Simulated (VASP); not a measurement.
# How a change of volume changes InP (F-43m), part 2 of 2

Wanted: the response of InP to a change of volume, as a table, with a fit that predicts a row left out.

VASP 6.6.1, plane waves and PAW; the level of theory is named at each step.

So far. Step 5 (Band edges, r2SCAN): The run ends at a pressure of 0.54 GPa.

**6. Band edges, HSE06**

Short lines in KPOINTS_OPT sample the zone centre along and across the axis, for masses, and the other valleys.

Level: HSE06; plane waves and PAW (In_d, P).

INCAR

```
SYSTEM = InP
PREC = Accurate
ENCUT = 450
EDIFF = 1E-06
NELM = 100
ISMEAR = 0
SIGMA = 0.02
LREAL = .FALSE.
ALGO = Normal
LHFCALC = .TRUE.
AEXX = 0.25
GGA = PE
HFSCREEN = 0.2
LASPH = .TRUE.
NBANDS = 14
PRECFOCK = Fast
LWAVE = .FALSE.
LCHARG = .FALSE.
KPAR = 4
```

POSCAR

```
InP
1.0
    0.0000000000      2.9431571357      2.9431571357
    2.9431571357      0.0000000000      2.9431571357
    2.9431571357      2.9431571357      0.0000000000
In P
1 1
Direct
    0.0000000000      0.0000000000      0.0000000000
    0.2500000000      0.2500000000      0.2500000000
```

KPOINTS

```
Automatic mesh
0
Gamma
5 5 5
0 0 0
```

KPOINTS_OPT

```
Line mode
6
Line-mode
Reciprocal
  0.00000000   0.00000000   0.00000000
  0.02342090   0.02342090   0.00000000

  0.00000000   0.00000000   0.00000000
  0.00000000  -0.02342090  -0.02342090

  0.31000000   0.31000000   0.00000000
  0.50000000   0.50000000   0.00000000

  0.00000000   0.31000000   0.31000000
  0.00000000   0.50000000   0.50000000

  0.45000000   0.45000000   0.45000000
  0.50000000   0.50000000   0.50000000

  0.45000000   0.00000000   0.00000000
  0.50000000   0.00000000   0.00000000

  0.42500000   0.42500000   0.00000000
  0.42500000   0.44842090   0.02342090

  0.50000000   0.50000000   0.50000000
  0.48343892   0.51656108   0.50000000
```

Potentials, in the order of the species: In_d and P (LDA family, release 64).

Command:

```
> mpirun -np 4 vasp_std
```

Output:

```text
[banner, memory and clock lines left out]
running    4 mpi-ranks, on    1 nodes
[...]
[... a notice as in an earlier step ...]

 LDA part: xc-table for (Slater+PW92), standard interpolation
 found WAVECAR, reading the header
 POSCAR, INCAR and KPOINTS ok, starting setup
[...]
reading WAVECAR
 the WAVECAR file was read successfully
 initial charge from wavefunction
 entering main loop
       N       E                     dE             d eps       ncg     rms          rms(c)
DAV:   1    -0.100363506987E+02   -0.10036E+02   -0.11038E+00   348   0.184E+01    0.383E+00
DAV:   2    -0.100413606305E+02   -0.50099E-02   -0.83767E-02   368   0.326E+00    0.476E+00
DAV:   3    -0.100369477930E+02    0.44128E-02   -0.80686E-03   412   0.149E+00    0.333E+00
DAV:   4    -0.100359786318E+02    0.96916E-03   -0.16828E-03   370   0.570E-01    0.213E+00
[...]
DAV:   8    -0.100357280647E+02    0.64685E-05   -0.38804E-06   304   0.206E-02    0.286E-01
DAV:   9    -0.100357263309E+02    0.17338E-05   -0.11294E-06   224   0.103E-02    0.171E-01
DAV:  10    -0.100357262330E+02    0.97889E-07   -0.62635E-07   200   0.741E-03
   1 F= -.10035726E+02 E0= -.10035726E+02  d E =-.417811E-24
 Start KPOINTS_OPT (optional k-point list driver)
k-point batch [1-10\48]
       N       E                     dE             ncg
DAV:   1     0.500194213727E+03    0.30804E+03      292
DAV:   2    -0.874308036426E+03   -0.13745E+04      292
DAV:   3    -0.991561120036E+03   -0.11725E+03      346
DAV:   4    -0.997297915650E+03   -0.57368E+01      352
DAV:   5    -0.997421684922E+03   -0.12377E+00      440
DAV:   6    -0.997424889707E+03   -0.32048E-02      434
DAV:   7    -0.997424934270E+03   -0.44563E-04      422
DAV:   8    -0.997424934917E+03   -0.64683E-06      308
[...]
k-point batch [41-48\48]
       N       E                     dE             ncg
DAV:   1     0.141779881224E+04   -0.39542E+04      224
DAV:   2     0.392224548750E+03   -0.10256E+04      236
DAV:   3     0.310405163223E+03   -0.81819E+02      278
DAV:   4     0.307432582513E+03   -0.29726E+01      332
DAV:   5     0.307359470667E+03   -0.73112E-01      338
DAV:   6     0.307356992756E+03   -0.24779E-02      354
DAV:   7     0.307356955974E+03   -0.36782E-04      332
DAV:   8     0.307356955407E+03   -0.56676E-06      264
```

It took 6.6 min on 4 MPI ranks of AMD EPYC 7R43, shared host; peak memory 1 GiB.

From OUTCAR (step 6):

```text
 POSITION                                       TOTAL-FORCE (eV/Angst)
 -----------------------------------------------------------------------------------
      0.00000      0.00000      0.00000        -0.000000     -0.000000     -0.000000
      1.47158      1.47158      1.47158         0.000000      0.000000      0.000000
 -----------------------------------------------------------------------------------
    total drift:                                0.000047      0.000048      0.000030

  FREE ENERGIE OF THE ION-ELECTRON SYSTEM (eV)
  ---------------------------------------------------
  free  energy   TOTEN  =       -10.0357262330 eV

  energy  without entropy=      -10.0357262330  energy(sigma->0) =      -10.03572623

[... 1 part as in an earlier step ...]

[... 2 further parts left out ...]
[key lines of the parts left out:]
E-fermi :   4.8125
```

Numbers from this step:

| Property | Result |
| --- | --- |
| energy(sigma→0) of the program | -10.0357 eV |

**7. The whole series**

Hybrid runs start from orbitals of a short LDA run, not shown.

Runs beyond LDA use the data sets made with LDA; this shifts their levels slightly, and their total energies have another zero (at TB-mBJ, which has no energy functional, they mean nothing).

The other members went through these steps as far as the tables show, with the same cutoff and, step by step, the same mesh; 42 runs are not shown. The session took 6.5 core hours (wall time by ranks) on a shared machine.

| volume over the relaxed volume | volume (Å³/atom) | pressure (GPa) | energy above the unstrained row (meV/atom) | gap on the mesh, LDA (eV) |
| --- | --- | --- | --- | --- |
| 0.940 | 23.267 | 5.055 | 22.373 | 0.933 |
| 0.955 | 23.638 | 3.623 | 12.255 | 0.849 |
| 0.970 | 24.009 | 2.308 | 5.325 | 0.765 |
| 0.985 | 24.380 | 1.098 | 1.321 | 0.683 |
| 1 | 24.752 | -0.014 | 0.000 | 0.601 |
| 1.015 | 25.123 | -1.038 | 1.168 | 0.520 |
| 1.030 | 25.494 | -1.979 | 4.616 | 0.441 |
| 1.045 | 25.865 | -2.842 | 10.157 | 0.362 |
| 1.060 | 26.237 | -3.632 | 17.613 | 0.285 |

A cubic of the pressure in ln(V/V₀) through all rows has the slope −B at V₀: B = 71 GPa, and its curvature gives B′ = 4.6.

Band edges at TB-mBJ with spin-orbit coupling, counted from the valence-band top at Γ, spin-orbit pairs averaged:

| volume over the relaxed volume | gap (eV) | conduction band at Γ (eV) | Δ or X valley along z (eV) | L valley along [111] (eV) | second valence level below the top (eV) | third valence level below the top (eV) |
| --- | --- | --- | --- | --- | --- | --- |
| 0.940 | 2.055 | 2.055 | 2.313 | 2.467 | 0.000 | 0.087 |
| 0.955 | 1.972 | 1.972 | 2.346 | 2.431 | 0.000 | 0.087 |
| 0.970 | 1.890 | 1.890 | 2.378 | 2.395 | 0.000 | 0.087 |
| 0.985 | 1.808 | 1.808 | 2.409 | 2.359 | 0.000 | 0.087 |
| 1 | 1.726 | 1.726 | 2.437 | 2.323 | 0.000 | 0.087 |
| 1.015 | 1.645 | 1.645 | 2.465 | 2.287 | 0.000 | 0.087 |
| 1.030 | 1.565 | 1.565 | 2.492 | 2.250 | 0.000 | 0.087 |
| 1.045 | 1.484 | 1.484 | 2.517 | 2.214 | 0.000 | 0.087 |
| 1.060 | 1.405 | 1.405 | 2.540 | 2.177 | 0.000 | 0.087 |

Conduction masses, in electron masses (the axis is [001]):

| volume over the relaxed volume | conduction mass at Γ, along the axis | L [111] mass, longitudinal | L [111] mass, transverse along [1-10] |
| --- | --- | --- | --- |
| 0.940 | 0.146 | 2.113 | 0.176 |
| 0.955 | 0.141 | 2.125 | 0.176 |
| 0.970 | 0.136 | 2.141 | 0.176 |
| 0.985 | 0.132 | 2.108 | 0.175 |
| 1 | 0.128 | 2.139 | 0.176 |
| 1.015 | 0.123 | 2.100 | 0.175 |
| 1.030 | 0.118 | 2.117 | 0.175 |
| 1.045 | 0.114 | 2.160 | 0.175 |
| 1.060 | 0.109 | 2.164 | 0.174 |

Band edges at r2SCAN, counted from the valence-band top at Γ:

| volume over the relaxed volume | gap (eV) | conduction band at Γ (eV) | Δ or X valley along z (eV) | L valley along [111] (eV) | second valence level below the top (eV) | third valence level below the top (eV) |
| --- | --- | --- | --- | --- | --- | --- |
| 0.940 | 1.619 | 1.619 | 1.863 | 2.066 | 0.000 | 0.000 |
| 0.955 | 1.528 | 1.529 | 1.893 | 2.026 | 0.000 | 0.000 |
| 0.970 | 1.438 | 1.438 | 1.922 | 1.985 | 0.000 | 0.000 |
| 0.985 | 1.350 | 1.350 | 1.950 | 1.946 | 0.000 | 0.000 |
| 1 | 1.262 | 1.262 | 1.976 | 1.907 | 0.000 | 0.000 |
| 1.015 | 1.175 | 1.175 | 2.001 | 1.867 | 0.000 | 0.000 |
| 1.030 | 1.089 | 1.089 | 2.025 | 1.827 | 0.000 | 0.000 |
| 1.045 | 1.004 | 1.004 | 2.047 | 1.789 | 0.000 | 0.000 |
| 1.060 | 0.920 | 0.920 | 2.069 | 1.750 | 0.000 | 0.000 |

Conduction masses, in electron masses (the axis is [001]):

| volume over the relaxed volume | conduction mass at Γ, along the axis | L [111] mass, longitudinal | L [111] mass, transverse along [1-10] |
| --- | --- | --- | --- |
| 0.940 | 0.107 | 2.107 | 0.150 |
| 0.955 | 0.103 | 2.081 | 0.149 |
| 0.970 | 0.098 | 2.068 | 0.148 |
| 0.985 | 0.093 | 2.072 | 0.148 |
| 1 | 0.087 | 2.061 | 0.147 |
| 1.015 | 0.083 | 2.077 | 0.146 |
| 1.030 | 0.077 | 2.066 | 0.145 |
| 1.045 | 0.072 | 2.038 | 0.144 |
| 1.060 | 0.067 | 2.045 | 0.144 |

Band edges at HSE06, counted from the valence-band top at Γ, with one row partly withheld:

| volume over the relaxed volume | gap (eV) | conduction band at Γ (eV) | Δ or X valley along z (eV) | L valley along [111] (eV) | second valence level below the top (eV) | third valence level below the top (eV) |
| --- | --- | --- | --- | --- | --- | --- |
| 0.940 | 1.990 | 1.991 | 2.239 | 2.492 | 0.000 | 0.000 |
| 0.955 | ? | ? | 2.270 | 2.450 | 0.000 | 0.000 |
| 0.970 | 1.804 | 1.804 | 2.299 | 2.408 | 0.000 | 0.000 |
| 0.985 | 1.712 | 1.712 | 2.327 | 2.365 | 0.000 | 0.000 |
| 1 | 1.620 | 1.621 | 2.353 | 2.323 | 0.000 | 0.000 |
| 1.015 | 1.530 | 1.530 | 2.378 | 2.281 | 0.000 | 0.000 |
| 1.030 | 1.440 | 1.440 | 2.402 | 2.239 | 0.000 | 0.000 |
| 1.045 | 1.351 | 1.351 | 2.425 | 2.197 | 0.000 | 0.000 |
| 1.060 | 1.262 | 1.262 | 2.446 | 2.156 | 0.000 | 0.000 |

Conduction masses, in electron masses (the axis is [001]):

| volume over the relaxed volume | conduction mass at Γ, along the axis | L [111] mass, longitudinal | L [111] mass, transverse along [1-10] |
| --- | --- | --- | --- |
| 0.940 | 0.112 | 2.038 | 0.148 |
| 0.955 | 0.107 | 1.980 | 0.147 |
| 0.970 | 0.103 | 2.004 | 0.147 |
| 0.985 | 0.099 | 1.973 | 0.146 |
| 1 | 0.094 | 1.984 | 0.145 |
| 1.015 | 0.090 | 1.998 | 0.145 |
| 1.030 | 0.085 | 1.973 | 0.144 |
| 1.045 | 0.081 | 2.013 | 0.144 |
| 1.060 | 0.076 | 1.970 | 0.143 |

**8. Fit and prediction**

The quantity to fit is the conduction level at Γ above the mean of the three top valence levels at HSE06: 1.991, 1.804, 1.712, 1.621, 1.530, 1.440, 1.351, 1.262 eV in the rows shown.

Fitting a parabola to the 8 known rows (u: logarithm of the volume ratio) gives E = − 1.379 u² − 6.068 u + 1.621 in eV; the residuals are 1.6e-4 eV r.m.s.

For the withheld row, u = -0.04604, the fit gives 1.8970 eV.

**9. Prediction against calculation**

The calculation gives 1.8971 eV, so the prediction is 0.0001 eV too low.

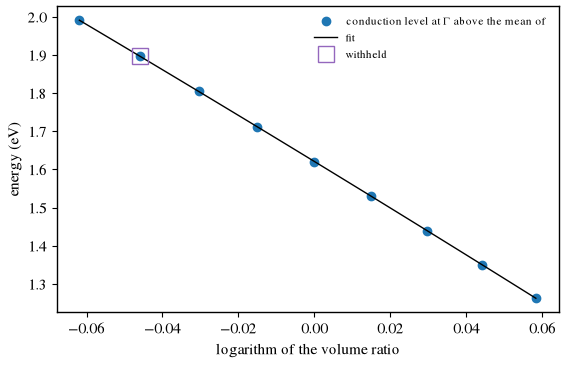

The rows, the fit and the withheld row.

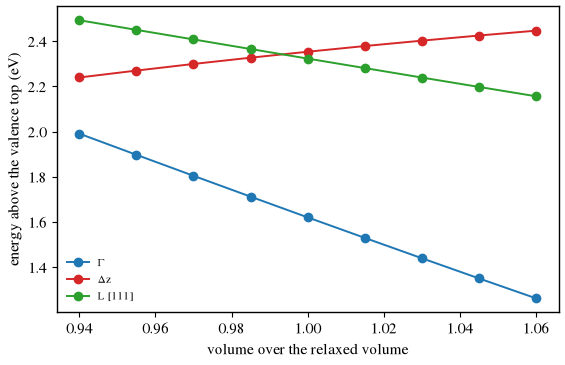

Conduction valleys at HSE06.

**10. Outcome**

```
bulk modulus                                                                                 : 71 GPa
gap of the unstrained cell, TB-mBJ with spin-orbit coupling                                  : 1.73 eV
gap of the unstrained cell, r2SCAN                                                           : 1.26 eV
gap of the unstrained cell, HSE06                                                            : 1.62 eV
dE/d ln V of the conduction level at Γ above the mean of the three top valence levels, HSE06 : -6.07 eV
error of the predicted row                                                                   : -0.1 meV
```

In words: At TB-mBJ with spin-orbit coupling the lowest conduction valley is Γ throughout, and the gap runs between 1.41 and 2.05 eV. At r2SCAN the lowest conduction valley is Γ throughout, and the gap runs between 0.92 and 1.62 eV. At HSE06 the lowest conduction valley is Γ throughout, and the gap runs between 1.26 and 1.99 eV. Hole masses are left out throughout, since the top bands are degenerate or cross in many series; of conduction masses, those of the Γ, L and (for Si and Ge under (001) strain) Δ valleys are kept where they change by under an eighth between rows. TB-mBJ is a potential fitted for gaps; it has no energy functional, so its total energies and forces mean nothing, and its bands tend to come out too narrow. r2SCAN opens gaps somewhat over GGA but leaves them below measured values as a rule. HSE06 ran on a coarser mesh than the semilocal levels. Spin-orbit coupling is left out at r2SCAN and HSE06, so the valence splittings there lack it. Δ or X levels are the lowest on their line, refined by a parabola unless they lie at X; the gap is read from all points sampled and can differ from the lowest valley by some meV, or by tens of meV where strain moves the valence top off Γ. Temperature, zero-point motion and excitons are left out.

[Lines on the potential files, build, host, timing and source positions are cut from VASP's logs without a mark.]

[Logs are printed without paths, hosts, clocks, repeated set-up lines and the standing remarks that a program may print on its own settings, such as how far it seeks lower states.]

[Hosts, paths, dates, database ids (printed as entryN), source tags and the programs' standing remarks are cut or masked in the printed files.]

[In band tables of VASP the shares of atoms and orbitals are scaled to a sum of 1 inside the atoms' spheres.]
